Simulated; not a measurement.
## BNH3F3: geometry relaxation

- system: BNH3F3
- method: RKS PBE-D4/cc-pVDZ

The input holds or restrains some coordinates. It belongs to a series of runs on one base structure; here: pulled along the bonds that form and break, towards end B.

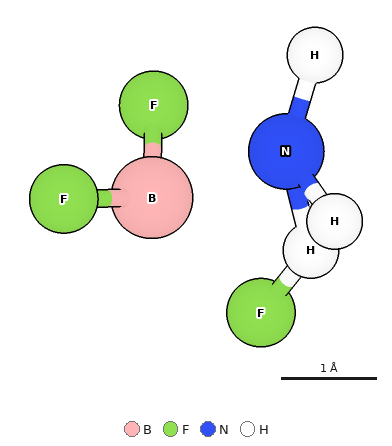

The input geometry (ball-and-stick view, seen at a tilt). Bond lengths as drawn: B–F 1.32 Å, F–H 1.08 Å and H–N 1.06 to 1.17 Å.

Input file
```yaml
crystal:
  periodic: [false, false, false]
  atoms:
    - { symbol: B, position_ang: [0.0, 0.0, 0.0] }
    - { symbol: F, position_ang: [0.0, 0.0, 1.67] }
    - { symbol: F, position_ang: [1.1431, 0.0, -0.66] }
    - { symbol: F, position_ang: [-1.1431, 0.0, -0.66] }
    - { symbol: "N", position_ang: [0.0773, -1.7539, 0.5833] }
    - { symbol: H, position_ang: [-0.441, -2.5119, 0.0539] }
    - { symbol: H, position_ang: [0.64, -2.0009, 1.4471] }
    - { symbol: H, position_ang: [0.0473, -1.0728, 1.5337] }
basis:
  gaussian: { orbitals: cc-pVDZ }
hamiltonian:
  xc: pbe
  dispersion: d4
relax:
  f_tol: 0.15
  max_steps: 25
  restrain:
    - { distance: [0, 4], at: 1.55, k: 30.0 }
    - { distance: [7, 1], at: 0.92, k: 30.0 }
    - { distance: [0, 1], at: 2.52, k: 30.0 }
    - { distance: [7, 4], at: 2.26, k: 30.0 }
```

Run as:
```bash
dft run input.yaml --threads 2 --pin off --max-ram 3072MiB --backend cpu --events-out ev --progress --plain --runs-dir out
```

The program's output
```
The last accepted step is kept in [file] (removed where the run ends without a failure and the disk answers)
Engine: dft, x86_64-unknown-linux-gnu
Functional definition: PBE
  parameter kappa = 0.804
  parameter beta = 0.06672455060314922
  exchange = pbe_x(kappa = kappa, mu = beta*pi^2/3)
  correlation = pbe_c(beta = beta)
934 factors; their error is unknown
mean field evaluation 1: about -10347.7318 eV, gradient 6.8e1 eV
mean field evaluation 2: about -10289.2392 eV, gradient 1.4e2 eV
mean field evaluation 4: about -10355.7801 eV, gradient 1.3e1 eV
mean field evaluation 8: about -10356.1600 eV, gradient 1.1e-1 eV
mean field evaluation 16: about -10356.1039 eV, gradient 1.5e-3 eV
mean field -10356.10386186 eV, -380.5797973041 hartree, gradient 1.7e-5 eV, S^2 0.000000; 0 other end points of the search recorded, 0 dependent functions left out
the calculation of the forces begins
reference -10356.10389127 eV, -380.5797983848 hartree; 21, 21 occupied and 64, 64 virtual orbitals, 934 factors
relax step   1: F+E_penalty+E_count = -10356.20963507 eV  Δ(F+E_penalty+E_count) = +0.000e0 eV  max|allowed force component| = 6.480e0 eV/Å  E_restraint = 30.41637351 eV  max|allowed force component, restraints' pulls added| = 3.100e1 eV/Å  Δτ_max = 0.0000 Å  (29 SCF iters, accepted)
  distance B 0 - N 4 = 1.8500 Å
  distance H 7 - F 1 = 1.0825 Å
  distance B 0 - F 1 = 1.6700 Å
  distance H 7 - N 4 = 1.1696 Å
these checks for a lower state are left out or cut short: starts, cluster_reference, orbital_swaps, neighbouring_geometries, increment
934 factors; their error is unknown
mean field -10357.42032335 eV, -380.6281763715 hartree, gradient 1.6e-5 eV, S^2 0.000000; 0 other end points of the search recorded, 0 dependent functions left out
[... from here on the field's lines of each further geometry are left out, up to the last ...]
relax step   2: F+E_penalty+E_count = -10357.52581126 eV  Δ(F+E_penalty+E_count) = -1.316e0 eV  max|allowed force component| = 6.210e0 eV/Å  E_restraint = 14.79611474 eV  max|allowed force component, restraints' pulls added| = 1.915e1 eV/Å  Δτ_max = 0.1947 Å  (34 SCF iters, accepted)
relax step   3: F+E_penalty+E_count = -10358.32493038 eV  Δ(F+E_penalty+E_count) = -7.991e-1 eV  max|allowed force component| = 5.336e0 eV/Å  E_restraint = 4.77519815 eV  max|allowed force component, restraints' pulls added| = 1.139e1 eV/Å  Δτ_max = 0.1948 Å  (33 SCF iters, accepted)
relax step   4: F+E_penalty+E_count = -10359.10099852 eV  Δ(F+E_penalty+E_count) = -7.761e-1 eV  max|allowed force component| = 2.154e0 eV/Å  E_restraint = 0.45258339 eV  max|allowed force component, restraints' pulls added| = 3.753e0 eV/Å  Δτ_max = 0.1949 Å  (32 SCF iters, accepted)
relax step   5: F+E_penalty+E_count = -10359.45885839 eV  Δ(F+E_penalty+E_count) = -3.579e-1 eV  max|allowed force component| = 2.521e0 eV/Å  E_restraint = 0.05542062 eV  max|allowed force component, restraints' pulls added| = 1.318e0 eV/Å  Δτ_max = 0.1943 Å  (33 SCF iters, accepted)
relax step   6: F+E_penalty+E_count = -10359.66724781 eV  Δ(F+E_penalty+E_count) = -2.084e-1 eV  max|allowed force component| = 1.443e0 eV/Å  E_restraint = 0.06048367 eV  max|allowed force component, restraints' pulls added| = 1.075e0 eV/Å  Δτ_max = 0.1947 Å  (28 SCF iters, accepted)
relax step   7: F+E_penalty+E_count = -10359.77511532 eV  Δ(F+E_penalty+E_count) = -1.079e-1 eV  max|allowed force component| = 1.892e0 eV/Å  E_restraint = 0.06242314 eV  max|allowed force component, restraints' pulls added| = 6.336e-1 eV/Å  Δτ_max = 0.2000 Å  (33 SCF iters, accepted)
relax step   8: F+E_penalty+E_count = -10359.87461058 eV  Δ(F+E_penalty+E_count) = -9.950e-2 eV  max|allowed force component| = 2.002e0 eV/Å  E_restraint = 0.07075378 eV  max|allowed force component, restraints' pulls added| = 3.501e-1 eV/Å  Δτ_max = 0.2000 Å  (32 SCF iters, accepted)
relax step   9: F+E_penalty+E_count = -10359.92152322 eV  Δ(F+E_penalty+E_count) = -4.691e-2 eV  max|allowed force component| = 1.587e0 eV/Å  E_restraint = 0.06854706 eV  max|allowed force component, restraints' pulls added| = 3.788e-1 eV/Å  Δτ_max = 0.2000 Å  (31 SCF iters, accepted)
the calculation of the forces begins
reference -10359.83066884 eV, -380.7167549345 hartree; 21, 21 occupied and 64, 64 virtual orbitals, 934 factors
relax step  10: F+E_penalty+E_count = -10359.93534017 eV  Δ(F+E_penalty+E_count) = -1.382e-2 eV  max|allowed force component| = 1.854e0 eV/Å  E_restraint = 0.06413565 eV  max|allowed force component, restraints' pulls added| = 6.340e-2 eV/Å  Δτ_max = 0.0845 Å  (29 SCF iters, accepted)
  distance B 0 - N 4 = 1.4873 Å
  distance H 7 - F 1 = 0.9353 Å
  distance B 0 - F 1 = 2.5234 Å
  distance H 7 - N 4 = 2.2501 Å
934 factors; their error is unknown
mean field evaluation 96: about -10359.8160 eV, gradient 6.5e0 eV
```

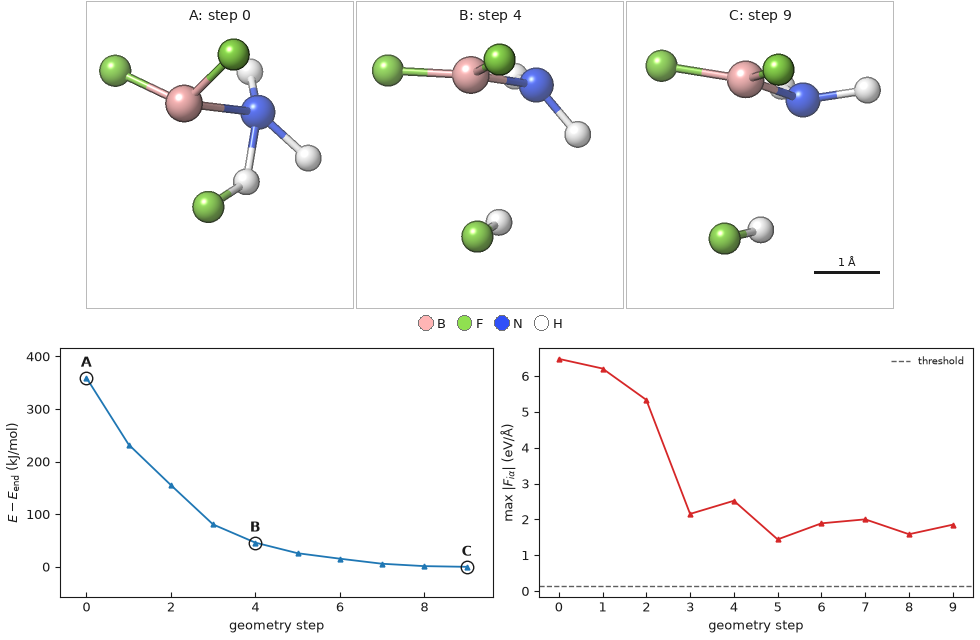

Frames of the restrained relaxation (ball-and-stick view, seen at a tilt) above the curves, on which the letters mark them (the first geometry is step 0 here and step 1 in the log).

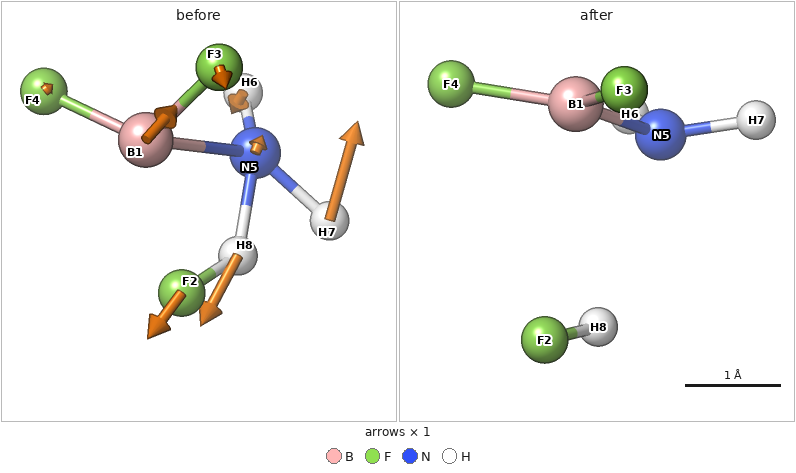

Before (left) and after (right) the restrained relaxation, at one scale (ball-and-stick view, seen at a tilt). The orange arrows give the displacements, at true length. Over 9 geometry steps the energy falls by 359.5 kJ/mol. Largest force component: 6.5 eV/Å at the start, 1.9 eV/Å at the end. The atom that moves furthest after the best rigid fit is H7 (1.10 Å). Largest moves by element: H 1.10 Å, F 0.64 Å, B 0.62 Å, N 0.22 Å. Distances before and after: N5–H8 1.170 → 2.250 Å, B1–N5 1.850 → 1.487 Å, F2–H8 1.082 → 0.935 Å, N5–H6 1.060 → 1.021 Å. Bonds break: N5–H8 (1.17 → 2.25 Å). Among the angles that change: F3–B1–N5 97.0° → 120.1°, F4–B1–N5 101.2° → 120.1°, H6–N5–H7 120.0° → 113.2°. (Atoms are counted from 1 in the order of the input.)

```
mean field -10359.83063929 eV, -380.7167538485 hartree, gradient 1.0e-5 eV, S^2 0.000000; 1 other end points of the search recorded, 0 dependent functions left out
the calculation of the forces begins
reference -10359.83066884 eV, -380.7167549345 hartree; 21, 21 occupied and 64, 64 virtual orbitals, 934 factors
Total energy: -10359.93536972 eV, -380.7206026207 hartree
Atom 0 at     0.094842    -0.552451    -0.233248 Å, force     0.041047    -1.674700     0.774313 eV/Å
Atom 1 at    -0.232917     0.431117     2.067304 Å, force    -0.032071     0.465820     0.004874 eV/Å
Atom 2 at     1.236992     0.128572    -0.426313 Å, force    -0.022963    -0.017495    -0.002995 eV/Å
Atom 3 at    -1.065343    -0.047161    -0.685641 Å, force     0.027766    -0.017578     0.000722 eV/Å
Atom 4 at     0.125112    -1.895326     0.405334 Å, force    -0.074847     1.853654    -0.592461 eV/Å
Atom 5 at    -0.667150    -2.520406     0.247284 Å, force     0.016779     0.011411     0.005002 eV/Å
Atom 6 at     1.021132    -2.383745     0.450826 Å, force    -0.021420     0.004556    -0.005270 eV/Å
Atom 7 at    -0.189068    -0.500100     2.142454 Å, force     0.065709    -0.625667    -0.184185 eV/Å
Dipole moment:     0.045636    -0.785286     0.086296 e Å
```

Trajectory as extended XYZ (Å, eV, eV/Å), 10 frames, from step=1 to step=10
```
8
Properties=species:S:1:pos:R:3:forces:R:3 step=1 energy=-10356.20963
B     0.0000    0.0000    0.0000    0.7083  -6.3599   1.7888
F     0.0000    0.0000    1.6700    0.2268   6.4802   0.6615
F     1.1431    0.0000   -0.6600    1.3011   2.4680  -0.3273
F    -1.1431    0.0000   -0.6600   -1.1575   1.6136   0.0662
N     0.0773   -1.7539    0.5833    0.1183  -1.9313  -1.5791
H    -0.4410   -2.5119    0.0539    0.6252   0.6068   1.6323
H     0.6400   -2.0009    1.4471    1.2170  -2.3219  -1.8826
H     0.0473   -1.0728    1.5337   -3.0393  -0.5554  -0.3598
8
Properties=species:S:1:pos:R:3:forces:R:3 step=2 energy=-10357.52581
B     0.0085   -0.1487   -0.0851    0.4821  -6.2101   1.0615
F     0.0049    0.0637    1.8381    0.2393   1.4229  -0.2768
F     1.1689    0.0361   -0.6878    0.7804   2.0793  -0.0499
F    -1.1614    0.0219   -0.6795   -0.6086   1.3046   0.1375
N     0.1038   -1.7962    0.4597    1.3239   2.3570   1.9125
H    -0.4476   -2.5334    0.0464   -0.5183  -0.5213   0.3573
H     0.6413   -2.0256    1.3916   -0.2778  -0.8312  -2.7230
H     0.0052   -0.9572    1.6846   -1.4210   0.3988  -0.4192
8
Properties=species:S:1:pos:R:3:forces:R:3 step=3 energy=-10358.32493
B     0.0162   -0.2986   -0.1960    0.3165  -5.3357   0.8051
F     0.0066    0.0916    1.9716    0.1503   1.4108   0.1609
F     1.1800    0.0629   -0.6928    0.6449   1.8470  -0.0906
F    -1.1695    0.0384   -0.6812   -0.2952   0.8765  -0.0130
N     0.1534   -1.8179    0.3383    1.6060   2.3643   2.6131
H    -0.4650   -2.5472    0.0391   -0.9448  -0.5410   0.1481
H     0.6248   -2.0220    1.3467   -0.8101  -0.1034  -3.3405
H    -0.0231   -0.8467    1.8425   -0.6675  -0.5184  -0.2831
8
Properties=species:S:1:pos:R:3:forces:R:3 step=4 energy=-10359.10100
B     0.0328   -0.4561   -0.3007    0.6682  -2.0523   0.3731
F     0.0056    0.1514    2.0754    0.1875   1.7780   0.2079
F     1.1982    0.1108   -0.6826   -0.6654   0.7056   0.2178
F    -1.1723    0.0460   -0.6696    0.7909  -0.2059   0.0893
N     0.2264   -1.8578    0.2413   -0.3167   0.6844   1.1686
H    -0.5013   -2.5623    0.0501   -0.1259   0.3898   0.2821
H     0.5969   -2.0116    1.2415   -0.0944   0.0825  -2.1537
H    -0.0626   -0.7600    2.0125   -0.4443  -1.3821  -0.1851
8
Properties=species:S:1:pos:R:3:forces:R:3 step=5 energy=-10359.45886
B     0.0631   -0.5160   -0.3262    1.0300  -2.5206   1.2138
F     0.0251    0.2219    2.0963   -0.0276  -0.2076   0.0737
F     1.1576    0.1571   -0.6218    0.8876   0.8032  -0.0978
F    -1.1003   -0.0039   -0.6499   -1.3182   0.2896  -0.4903
N     0.2381   -1.9083    0.1972   -1.2986   1.3476  -1.0591
H    -0.5759   -2.5281    0.1199   -0.0711   0.1659   0.1543
H     0.6948   -2.0595    1.0806    0.8821  -0.1639   0.3416
H    -0.1789   -0.7028    2.0718   -0.0842   0.2857  -0.1362
8
Properties=species:S:1:pos:R:3:forces:R:3 step=6 energy=-10359.66725
B     0.0780   -0.5265   -0.3038    0.4660  -1.3050   0.3473
F     0.0310    0.2254    2.1061   -0.0318  -0.0006   0.0535
F     1.1914    0.1917   -0.5718   -0.3710  -0.1098   0.2057
F    -1.1250   -0.0127   -0.6641    0.4177  -0.3615   0.0393
N     0.2196   -1.9290    0.1860   -0.6928   1.4428   0.2291
H    -0.6477   -2.4925    0.2213    0.3928   0.2706   0.1232
H     0.8493   -2.1342    0.9887   -0.1649   0.0824  -0.8762
H    -0.2730   -0.6616    2.0056   -0.0159  -0.0189  -0.1219
8
Properties=species:S:1:pos:R:3:forces:R:3 step=7 energy=-10359.77512
B     0.0581   -0.5280   -0.2962    0.5153  -1.6184   0.4687
F     0.0923    0.2489    2.1033   -0.0680   0.2632   0.1932
F     1.1559    0.2546   -0.3853   -0.3549  -0.2697  -0.1016
F    -1.1144   -0.0919   -0.8103    0.2540  -0.0923   0.1339
N     0.1651   -1.9259    0.2026   -0.3123   1.8915  -0.0389
H    -0.6931   -2.4786    0.2991    0.1893   0.0369  -0.0428
H     0.9135   -2.2021    0.8557   -0.1939   0.0967  -0.4743
H    -0.2538   -0.6166    1.9991   -0.0296  -0.3079  -0.1381
8
Properties=species:S:1:pos:R:3:forces:R:3 step=8 energy=-10359.87461
B     0.0792   -0.5289   -0.2821    0.0799  -2.0024   0.8527
F    -0.0432    0.3362    2.0876   -0.0110   0.4735   0.1363
F     1.1964    0.1994   -0.4071    0.0590   0.0011  -0.1167
F    -1.0937   -0.0506   -0.7321    0.0031   0.0294  -0.0651
N     0.1357   -1.9073    0.2637    0.0323   1.8185  -0.2139
H    -0.6797   -2.5194    0.3081    0.0438   0.0966  -0.0911
H     0.9830   -2.2956    0.6932   -0.1933   0.1360  -0.2955
H    -0.2540   -0.5732    2.0368   -0.0138  -0.5527  -0.2066
8
Properties=species:S:1:pos:R:3:forces:R:3 step=9 energy=-10359.92152
B     0.0910   -0.5427   -0.2482   -0.0415  -1.5870   0.5430
F    -0.1819    0.3899    2.0850   -0.0047   0.4857   0.0181
F     1.2372    0.1160   -0.5002   -0.0308  -0.0471   0.1620
F    -1.0610   -0.0313   -0.7243    0.0516  -0.0826   0.1346
N     0.1101   -1.8712    0.4152    0.2101   1.4703  -0.5623
H    -0.6581   -2.5279    0.2402    0.1406   0.1707   0.0222
H     1.0267   -2.3349    0.5020   -0.3745   0.1342  -0.0662
H    -0.2405   -0.5374    2.1982    0.0492  -0.5441  -0.2514
8
Properties=species:S:1:pos:R:3:forces:R:3 step=10 energy=-10359.93534
B     0.0948   -0.5525   -0.2332    0.0410  -1.6747   0.7743
F    -0.2329    0.4311    2.0673   -0.0321   0.4658   0.0049
F     1.2370    0.1286   -0.4263   -0.0230  -0.0175  -0.0030
F    -1.0653   -0.0472   -0.6856    0.0278  -0.0176   0.0007
N     0.1251   -1.8953    0.4053   -0.0748   1.8537  -0.5925
H    -0.6672   -2.5204    0.2473    0.0168   0.0114   0.0050
H     1.0211   -2.3837    0.4508   -0.0214   0.0046  -0.0053
H    -0.1891   -0.5001    2.1425    0.0657  -0.6257  -0.1842
```

Summary

```json
{"quantity": "outcome", "value": "converged under the restraints of the input"}
{"quantity": "total energy", "value": "−10359.9354 eV"}
{"quantity": "mean-field energy", "value": "−10359.8307 eV"}
{"quantity": "largest force (length of the vector) at the end, held atoms and coordinates included", "value": "1.947 eV/Å"}
{"quantity": "hardware", "value": "2 threads of AMD EPYC (Zen 5), 64 GiB of memory available, shared host"}
{"quantity": "wall time", "value": "5.6 s (CPU time 10 s)"}
{"quantity": "peak memory", "value": "0.15 GiB"}
```
